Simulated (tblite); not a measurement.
# Run report: C$_{5}$H$_{14}$O$_{3}$Si$_{2}$, geometry relaxation (part 2 of 2)

The same run, continued: C$_{5}$H$_{14}$O$_{3}$Si$_{2}$; GFN2-xTB geometry optimisation, gas phase (tblite 0.8.0). 

Geometry of the input (Å):
```
C  4.7113  1.3564  -0.0791
C  4.0802  -0.0027  -0.0451
O  4.7377  -1.0433  0.0948
O  2.7398  0.1008  -0.1635
Si 1.7418  -1.2269  -0.1457
O  0.1621  -0.7441  -0.3082
Si -1.0050  -0.0071  0.6000
C  -2.6252  0.2244  -0.3609
C  -3.6985  0.9636  0.4397
C  -3.2112  -1.1028  -0.8864
H  4.3267  1.9593  0.7526
H  4.4714  1.8363  -1.0316
H  5.7836  1.2709  0.0260
H  1.8914  -1.9737  1.1154
H  2.0650  -2.0914  -1.3016
H  -1.2742  -0.8325  1.8203
H  -0.5127  1.3213  1.0475
H  -2.3789  0.8341  -1.2343
H  -3.3417  1.9491  0.7779
H  -4.0021  0.4037  1.3338
H  -4.6001  1.1432  -0.1682
H  -3.4822  -1.7734  -0.0698
H  -2.4791  -1.6179  -1.5150
H  -4.1117  -0.9277  -1.4922
```

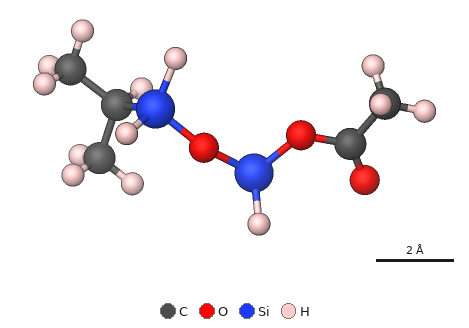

Figure 1. The geometry at step 264 of the log (ball-and-stick view, seen at a tilt).

Trajectory as extended XYZ, continued:
```
24
Properties=species:S:1:pos:R:3:forces:R:3 step=113 energy=-916.57903
C     4.5795    1.3193   -0.0697   -0.0070  -0.0020   0.0020
C     3.9311   -0.0343   -0.1754    0.0080  -0.0100   0.0080
O     4.5159   -1.0626   -0.3846   -0.0120   0.0150  -0.0020
O     2.6137    0.0203   -0.0206    0.0030   0.0000  -0.0040
Si    1.6277   -1.3083   -0.1232   -0.0130   0.0060  -0.0040
O     0.1556   -0.7030    0.0932   -0.0090   0.0100  -0.0010
Si   -1.0157    0.1288    0.8589    0.0000   0.0040   0.0100
C    -2.4947    0.2472   -0.3410    0.0120  -0.0010   0.0070
C    -3.6716    0.9681    0.3129    0.0090   0.0000  -0.0030
C    -2.9378   -1.1277   -0.8427    0.0100   0.0040   0.0010
H     4.1893    1.8464    0.7971    0.0050  -0.0040  -0.0030
H     4.3282    1.8957   -0.9585    0.0020  -0.0030   0.0070
H     5.6582    1.2125   -0.0002   -0.0180  -0.0050  -0.0050
H     1.9515   -2.2284    0.9547    0.0040   0.0000   0.0000
H     1.6481   -1.8310   -1.4787    0.0060  -0.0030  -0.0060
H    -1.3420   -0.6422    2.0618   -0.0050   0.0080  -0.0120
H    -0.4991    1.4561    1.2030   -0.0150  -0.0060  -0.0020
H    -2.1934    0.8349   -1.2163    0.0040  -0.0060   0.0030
H    -3.3798    1.9583    0.6545    0.0020  -0.0020   0.0020
H    -4.0313    0.4063    1.1723    0.0040   0.0100  -0.0050
H    -4.4962    1.0782   -0.3906    0.0020  -0.0060   0.0070
H    -3.3014   -1.7354   -0.0163    0.0020  -0.0010  -0.0100
H    -2.1066   -1.6493   -1.3112    0.0040  -0.0040   0.0030
H    -3.7410   -1.0299   -1.5730    0.0020  -0.0030   0.0100
24
Properties=species:S:1:pos:R:3:forces:R:3 step=151 energy=-916.58154
C     4.5772    1.2938   -0.0413   -0.0080  -0.0060   0.0010
C     3.9030   -0.0353   -0.2477   -0.0020  -0.0100   0.0010
O     4.4577   -1.0398   -0.6032   -0.0030   0.0040   0.0060
O     2.5998    0.0129   -0.0007    0.0090  -0.0010  -0.0010
Si    1.5924   -1.2973   -0.1328    0.0110   0.0030  -0.0010
O     0.1545   -0.6966    0.2489    0.0060  -0.0060   0.0000
Si   -1.0359    0.1778    0.9285   -0.0010  -0.0010  -0.0040
C    -2.4656    0.2425   -0.3320   -0.0040  -0.0020  -0.0020
C    -3.6763    0.9692    0.2494    0.0010  -0.0030  -0.0030
C    -2.8686   -1.1553   -0.8034    0.0000   0.0000   0.0000
H     4.2806    1.7089    0.9185   -0.0020   0.0000  -0.0020
H     4.2489    1.9771   -0.8225    0.0070   0.0000   0.0070
H     5.6557    1.1755   -0.0882   -0.0110   0.0000  -0.0110
H     1.9745   -2.2941    0.8547   -0.0040   0.0040  -0.0040
H     1.5222   -1.7290   -1.5197    0.0040   0.0090   0.0030
H    -1.4109   -0.5432    2.1462    0.0020  -0.0120   0.0080
H    -0.5263    1.5156    1.2339   -0.0010   0.0140  -0.0040
H    -2.1359    0.8030   -1.2149   -0.0010   0.0010   0.0040
H    -3.4144    1.9811    0.5493   -0.0020  -0.0030  -0.0030
H    -4.0506    0.4440    1.1255    0.0000   0.0030  -0.0040
H    -4.4815    1.0248   -0.4822    0.0010   0.0070   0.0030
H    -3.2498   -1.7431    0.0292   -0.0040  -0.0020  -0.0040
H    -2.0137   -1.6780   -1.2265    0.0000   0.0050   0.0040
H    -3.6485   -1.0947   -1.5625    0.0030  -0.0040   0.0050
24
Properties=species:S:1:pos:R:3:forces:R:3 step=189 energy=-916.58710
C     4.5901    1.2244    0.0010   -0.0040  -0.0020   0.0010
C     3.8271   -0.0261   -0.3417    0.0080  -0.0100  -0.0060
O     4.2811   -0.9682   -0.9328   -0.0060   0.0010  -0.0010
O     2.5719    0.0138    0.0852    0.0090  -0.0020  -0.0020
Si    1.4771   -1.2060   -0.1593    0.0080   0.0090   0.0070
O     0.1813   -0.6803    0.6285   -0.0080  -0.0040  -0.0020
Si   -1.0682    0.2683    1.0605   -0.0030  -0.0010   0.0060
C    -2.3910    0.1997   -0.3133    0.0050   0.0060   0.0030
C    -3.6545    0.9526    0.0980   -0.0020   0.0000  -0.0010
C    -2.7360   -1.2390   -0.6986    0.0030   0.0020   0.0010
H     4.6033    1.3475    1.0817    0.0090   0.0030  -0.0060
H     4.0837    2.0850   -0.4300   -0.0040  -0.0050   0.0020
H     5.6041    1.1573   -0.3816   -0.0020  -0.0020   0.0110
H     1.8993   -2.4196    0.5192    0.0050   0.0170  -0.0080
H     1.2095   -1.3054   -1.5869   -0.0040  -0.0020   0.0020
H    -1.5248   -0.3364    2.3121    0.0000   0.0010  -0.0080
H    -0.5854    1.6395    1.2431   -0.0040  -0.0090   0.0020
H    -1.9905    0.6900   -1.2090   -0.0030   0.0050  -0.0020
H    -3.4268    1.9876    0.3413   -0.0020   0.0000  -0.0030
H    -4.1029    0.4912    0.9750   -0.0010   0.0000   0.0010
H    -4.3910    0.9422   -0.7043    0.0010   0.0010  -0.0040
H    -3.1941   -1.7590    0.1400   -0.0010  -0.0040   0.0030
H    -1.8391   -1.7822   -0.9883    0.0040  -0.0060   0.0030
H    -3.4363   -1.2572   -1.5333   -0.0070   0.0010   0.0030
24
Properties=species:S:1:pos:R:3:forces:R:3 step=226 energy=-916.58832
C     4.6297    1.1959    0.0099    0.0060   0.0040   0.0000
C     3.8190   -0.0108   -0.3761    0.0030   0.0030   0.0000
O     4.2283   -0.9372   -1.0220    0.0000  -0.0030  -0.0010
O     2.5754    0.0482    0.0813    0.0010   0.0000   0.0050
Si    1.4553   -1.1475   -0.1653   -0.0040   0.0010  -0.0010
O     0.1921   -0.6358    0.6831   -0.0010   0.0040  -0.0030
Si   -1.0933    0.2745    1.0938    0.0010   0.0040   0.0060
C    -2.3844    0.1817   -0.3077    0.0030   0.0020   0.0030
C    -3.6551    0.9489    0.0521   -0.0010   0.0020  -0.0010
C    -2.7250   -1.2661   -0.6622   -0.0030  -0.0010   0.0000
H     4.6894    1.2518    1.0946   -0.0030  -0.0010   0.0000
H     4.1322    2.0948   -0.3467   -0.0030  -0.0030   0.0000
H     5.6267    1.1256   -0.4137    0.0030  -0.0030  -0.0020
H     1.8890   -2.3819    0.4652    0.0000  -0.0020  -0.0020
H     1.1414   -1.2058   -1.5858    0.0030   0.0020   0.0040
H    -1.5620   -0.3539    2.3288    0.0040   0.0010  -0.0060
H    -0.6469    1.6545    1.2973   -0.0010  -0.0030   0.0010
H    -1.9609    0.6476   -1.2059   -0.0010   0.0000   0.0000
H    -3.4289    1.9880    0.2786   -0.0010   0.0010   0.0000
H    -4.1308    0.5091    0.9258    0.0020  -0.0020   0.0000
H    -4.3681    0.9251   -0.7710   -0.0040  -0.0040   0.0000
H    -3.1846   -1.7685    0.1863   -0.0050  -0.0020   0.0030
H    -1.8262   -1.8144   -0.9367    0.0000   0.0010   0.0010
H    -3.4239   -1.3041   -1.4973    0.0010  -0.0020  -0.0070
24
Properties=species:S:1:pos:R:3:forces:R:3 step=264 energy=-916.58900
C     4.6779    1.1730    0.0124   -0.0010  -0.0020  -0.0010
C     3.8361   -0.0096   -0.3816   -0.0050  -0.0020   0.0010
O     4.2145   -0.9308   -1.0534    0.0030  -0.0030   0.0000
O     2.6019    0.0652    0.0983   -0.0050   0.0000   0.0030
Si    1.4489   -1.0927   -0.1760    0.0020  -0.0030   0.0030
O     0.2045   -0.5682    0.6917    0.0030   0.0020   0.0000
Si   -1.1175    0.2832    1.1101   -0.0020  -0.0020  -0.0050
C    -2.3945    0.1673   -0.3027   -0.0040   0.0020  -0.0020
C    -3.6695    0.9397    0.0301   -0.0020   0.0000   0.0000
C    -2.7314   -1.2861   -0.6385    0.0000   0.0000   0.0030
H     4.7665    1.2025    1.0962   -0.0040  -0.0020   0.0000
H     4.1859    2.0875   -0.3106    0.0070   0.0010   0.0010
H     5.6623    1.0945   -0.4384    0.0030   0.0040  -0.0020
H     1.8528   -2.3568    0.4149    0.0000   0.0030  -0.0010
H     1.1297   -1.1027   -1.5961   -0.0010   0.0020  -0.0040
H    -1.5747   -0.3844    2.3282    0.0020   0.0010   0.0050
H    -0.7187    1.6730    1.3407    0.0030   0.0000   0.0000
H    -1.9603    0.6182   -1.2033    0.0010   0.0030  -0.0010
H    -3.4481    1.9856    0.2283   -0.0010  -0.0020  -0.0010
H    -4.1472    0.5230    0.9140    0.0010  -0.0030  -0.0020
H    -4.3793    0.8899   -0.7947    0.0010  -0.0020   0.0000
H    -3.2202   -1.7683    0.2055   -0.0010  -0.0030   0.0020
H    -1.8276   -1.8444   -0.8741    0.0030   0.0030   0.0000
H    -3.4038   -1.3387   -1.4945    0.0000   0.0020   0.0010
24
Properties=species:S:1:pos:R:3:forces:R:3 step=302 energy=-916.59826
C     4.9784    0.8460    0.1262   -0.0370  -0.0600  -0.0050
C     3.9215   -0.0810   -0.4109   -0.0030   0.0880   0.0700
O     4.1243   -0.9765   -1.1840   -0.0260  -0.0640  -0.0430
O     2.7176    0.2015    0.0661   -0.0370  -0.0580  -0.0100
Si    1.3469   -0.6331   -0.3345    0.0000  -0.0120  -0.0490
O     0.2573    0.1283    0.5649    0.0100   0.0160  -0.0100
Si   -1.2249    0.5789    1.0574    0.0120   0.0360  -0.0200
C    -2.5013    0.1469   -0.2884   -0.0290  -0.0510  -0.0340
C    -3.8891    0.6762    0.0661   -0.0190   0.0090   0.0020
C    -2.5824   -1.3563   -0.5499   -0.0200  -0.1040   0.0120
H     4.9125    0.8792    1.2092    0.0060  -0.0040   0.0520
H     4.8008    1.8478   -0.2521   -0.0300   0.0680  -0.0370
H     5.9575    0.5046   -0.1870    0.0910  -0.0150  -0.0120
H     1.4328   -2.0144    0.1203    0.0330   0.0410  -0.0240
H     1.0748   -0.4452   -1.7553    0.0030  -0.0080   0.0640
H    -1.4601   -0.1512    2.3012   -0.0130  -0.0060   0.0200
H    -1.1474    2.0287    1.2356    0.0250   0.0050   0.0330
H    -2.1842    0.6247   -1.2226   -0.0240   0.0230  -0.0140
H    -3.8671    1.7505    0.2253    0.0000   0.0370  -0.0170
H    -4.2487    0.2111    0.9813   -0.0040  -0.0120   0.0000
H    -4.6032    0.4590   -0.7278    0.0170   0.0100   0.0090
H    -2.9572   -1.8692    0.3353    0.0210  -0.0110  -0.0340
H    -1.6038   -1.7693   -0.7954   -0.0420   0.0610   0.0000
H    -3.2668   -1.5675   -1.3745    0.0680   0.0130   0.0480
24
Properties=species:S:1:pos:R:3:forces:R:3 step=340 energy=-916.60652
C     5.0249    0.6949    0.1800    0.0020  -0.0010   0.0000
C     3.9022   -0.1316   -0.3848    0.0030   0.0080  -0.0080
O     4.0388   -1.0357   -1.1645   -0.0070   0.0040   0.0060
O     2.7164    0.2514    0.0649    0.0000  -0.0020  -0.0020
Si    1.3038   -0.4634   -0.4106   -0.0020  -0.0020  -0.0030
O     0.2425    0.3573    0.4712   -0.0010   0.0060   0.0010
Si   -1.2528    0.7303    0.9918    0.0000   0.0040   0.0030
C    -2.5405    0.1554   -0.2919    0.0040  -0.0020   0.0000
C    -3.9585    0.5493    0.1175    0.0000   0.0030  -0.0010
C    -2.4649   -1.3531   -0.5294   -0.0030  -0.0040   0.0010
H     4.9217    0.7605    1.2599    0.0000   0.0000   0.0050
H     4.9573    1.7015   -0.2281   -0.0020   0.0010   0.0030
H     5.9820    0.2571   -0.0859    0.0010  -0.0050  -0.0060
H     1.3014   -1.8632   -0.0157    0.0000  -0.0060   0.0050
H     1.0826   -0.2044   -1.8254    0.0080   0.0000  -0.0050
H    -1.4196    0.0313    2.2665   -0.0040   0.0000   0.0040
H    -1.2369    2.1854    1.1338    0.0030   0.0000  -0.0020
H    -2.3217    0.6489   -1.2464   -0.0020  -0.0010  -0.0010
H    -4.0360    1.6245    0.2568   -0.0010   0.0060   0.0030
H    -4.2325    0.0666    1.0527    0.0000   0.0020   0.0030
H    -4.6781    0.2494   -0.6430   -0.0010  -0.0030  -0.0010
H    -2.7112   -1.8945    0.3821    0.0030  -0.0040  -0.0080
H    -1.4630   -1.6420   -0.8415   -0.0060  -0.0010   0.0000
H    -3.1696   -1.6560   -1.3035    0.0050  -0.0020   0.0000
24
Properties=species:S:1:pos:R:3:forces:R:3 step=378 energy=-916.60703
C     5.0349    0.6796    0.1812    0.0030   0.0050   0.0020
C     3.8967   -0.1216   -0.3882    0.0040   0.0000   0.0010
O     4.0159   -1.0152   -1.1831    0.0000  -0.0020   0.0000
O     2.7184    0.2646    0.0775    0.0030   0.0000  -0.0010
Si    1.3074   -0.4538   -0.4011   -0.0020  -0.0030   0.0010
O     0.2387    0.3809    0.4585    0.0010  -0.0020  -0.0020
Si   -1.2585    0.7445    0.9806    0.0030   0.0000   0.0000
C    -2.5476    0.1558   -0.2954   -0.0070  -0.0010  -0.0020
C    -3.9665    0.5380    0.1228   -0.0030   0.0020  -0.0010
C    -2.4599   -1.3519   -0.5335    0.0030  -0.0040   0.0010
H     4.9585    0.6993    1.2654    0.0010  -0.0020   0.0000
H     4.9612    1.7033   -0.1807   -0.0040  -0.0040   0.0010
H     5.9836    0.2496   -0.1259   -0.0060   0.0010  -0.0010
H     1.3048   -1.8477    0.0167   -0.0010   0.0050  -0.0010
H     1.1001   -0.2154   -1.8214   -0.0020  -0.0010  -0.0010
H    -1.4218    0.0503    2.2587    0.0000   0.0040   0.0020
H    -1.2474    2.2002    1.1127   -0.0020   0.0040   0.0030
H    -2.3407    0.6505   -1.2518    0.0060   0.0030  -0.0020
H    -4.0529    1.6131    0.2597    0.0000  -0.0030   0.0020
H    -4.2305    0.0556    1.0613    0.0040   0.0030  -0.0010
H    -4.6884    0.2292   -0.6320    0.0010   0.0000   0.0010
H    -2.7044   -1.8963    0.3764   -0.0030  -0.0040   0.0010
H    -1.4547   -1.6329   -0.8416    0.0000   0.0000  -0.0070
H    -3.1589   -1.6600   -1.3106    0.0010   0.0000   0.0020
24
Properties=species:S:1:pos:R:3:forces:R:3 step=416 energy=-916.60741
C     5.0308    0.6760    0.1792   -0.0020  -0.0020   0.0000
C     3.8920   -0.1231   -0.3917   -0.0010   0.0020  -0.0010
O     4.0090   -1.0126   -1.1914   -0.0010   0.0000   0.0030
O     2.7155    0.2588    0.0822   -0.0010  -0.0020  -0.0020
Si    1.3010   -0.4552   -0.3916    0.0020   0.0010  -0.0020
O     0.2391    0.3839    0.4721    0.0000   0.0000  -0.0010
Si   -1.2606    0.7556    0.9811   -0.0020  -0.0010  -0.0010
C    -2.5417    0.1557   -0.2980    0.0020   0.0030   0.0010
C    -3.9631    0.5351    0.1137    0.0010   0.0000  -0.0010
C    -2.4487   -1.3525   -0.5316   -0.0010   0.0020   0.0000
H     5.0181    0.5944    1.2635    0.0010  -0.0010   0.0020
H     4.8962    1.7235   -0.0809    0.0010   0.0020   0.0000
H     5.9749    0.3122   -0.2145    0.0030   0.0010   0.0000
H     1.2945   -1.8485    0.0274    0.0010   0.0000   0.0000
H     1.0895   -0.2185   -1.8118   -0.0010   0.0000   0.0020
H    -1.4312    0.0775    2.2668    0.0010   0.0000  -0.0010
H    -1.2519    2.2130    1.0982    0.0020   0.0000   0.0010
H    -2.3313    0.6481   -1.2551   -0.0020  -0.0010   0.0010
H    -4.0535    1.6107    0.2434   -0.0020   0.0000   0.0010
H    -4.2270    0.0581    1.0548    0.0000   0.0010   0.0010
H    -4.6820    0.2184   -0.6406   -0.0010   0.0010  -0.0010
H    -2.6901   -1.8959    0.3797    0.0000  -0.0020   0.0010
H    -1.4433   -1.6306   -0.8415    0.0010  -0.0020  -0.0010
H    -3.1480   -1.6646   -1.3068   -0.0010  -0.0030  -0.0010
```

Summary:

| quantity | value |
| --- | --- |
| outcome | converged |
| total energy | −916.6074 eV |
| hardware | 1 CPU thread, shared host |
| wall time | 5.3 s |
| peak memory | 0.23 GiB |

Hardware used: one thread of Intel Xeon Platinum 8375C. The machine was shared with other jobs.
